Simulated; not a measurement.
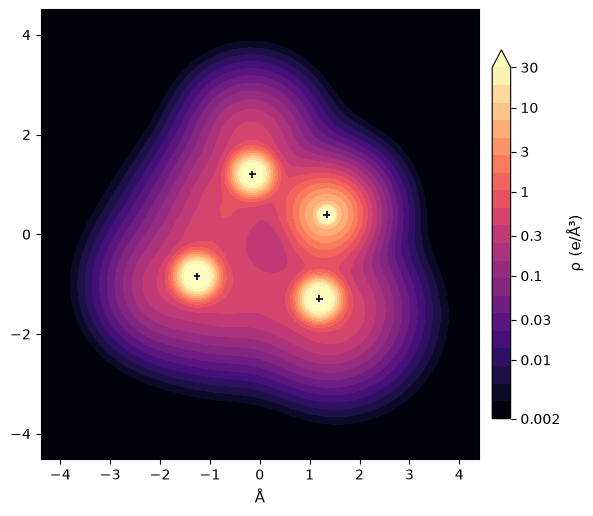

The electron density on a plane through atoms (crosses mark nuclei in the plane).

Method: isolated molecule in a Gaussian basis; Kohn-Sham density functional theory, functional PBE0.

Candidates:
A. ClH₅NSi₂ (SMILES [SiH3]N[SiH]Cl) (doublet)
B. ClH₃OSi₃
C. C₂H₄F₃Si (charge +1)

Question: Which candidate gave the map?

Answer: Candidate B: ClH₃OSi₃ on the plane of atoms O2, Si4 and Si3, which holds O and Si. Si–O (1.69 Å): ρ at the midpoint is about 1.1 e/Å³. Si–Si (2.33 Å): ρ at the midpoint is about 0.63 e/Å³.

Time and hardware: 3 timed runs behind this (inputs of 8 to 10 atoms) took 3.9 to 7.5 s of wall time each, on 2 threads of Intel Xeon 6975P-C (Granite Rapids). The hosts were shared with other jobs. The program was a development build.
